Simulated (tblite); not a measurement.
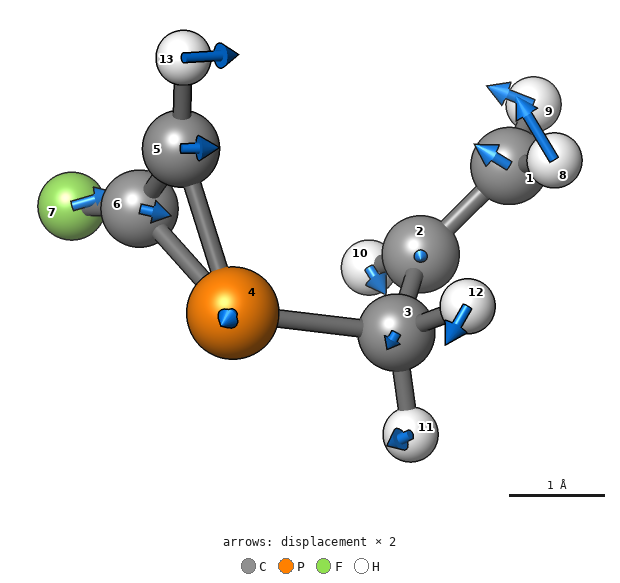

This is a relaxation of C$_{5}$H$_{6}$FP. The starting structure is drawn; blue arrows show the displacements, 2 times their true length. The two geometries are superimposed by the best rigid fit.

Style: ball-and-stick. Shown at a tilt.

The calculation used tblite 0.8.0, GFN2-xTB geometry optimisation, gas phase. 

> Describe the change and its energy.

The energy falls by 0.489 eV in 68 geometry steps. H8 moves most after the best rigid fit: 0.40 Å. By element the largest moves are H 0.40 Å, F 0.26 Å, C 0.23 Å, P 0.15 Å. Among the contacts that change: C3–P4 1.838 → 1.898 Å, C6–F7 1.378 → 1.321 Å, C5–H13 1.105 → 1.066 Å, C3–H12 1.119 → 1.093 Å. Among the angles between lasting bonds that change: C3–P4–C5 112.9° → 102.5°, C1–C2–C3 116.4° → 124.2°, P4–C3–H12 113.6° → 106.4°.
